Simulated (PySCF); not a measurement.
```xyz
14
charge 0, multiplicity 1
C    -1.2629    1.0977   -1.6439
C    -0.3247    0.4031   -0.6667
C     0.7579    1.3270    0.0980
C    -1.1558   -0.5046    0.2232
Cl   -2.2080   -1.7058   -0.5186
Cl   -2.3329    0.5613    1.1630
Cl   -0.2510   -1.2837    1.6154
H    -1.6591    0.3626   -2.2509
H    -1.9050    1.8203   -1.0470
H    -0.5685    1.6195   -2.3191
H     0.2463   -0.2535   -1.3032
H     1.5025    0.6877    0.4480
H     1.2321    1.8875   -0.6385
H     0.2435    2.0697    0.9040
```

Geometry: a frame of a GFN2-xTB molecular-dynamics simulation, not a minimum.

What structure does this define?

The molecule is C4H7Cl3. SMILES: `CC(C)C(Cl)(Cl)Cl`. It has no ring. Among its groups: C–Cl bond. Coordination: 4 C tetrahedral.

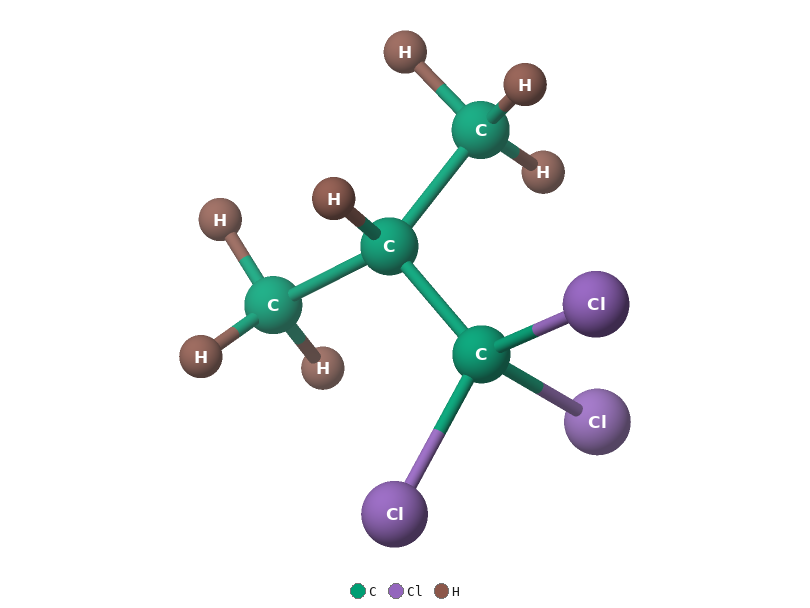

Run time: the PBE0/pcSseg-1 NMR shielding run behind this (14 atoms in its input) took 65 s on one thread (processor not recorded).
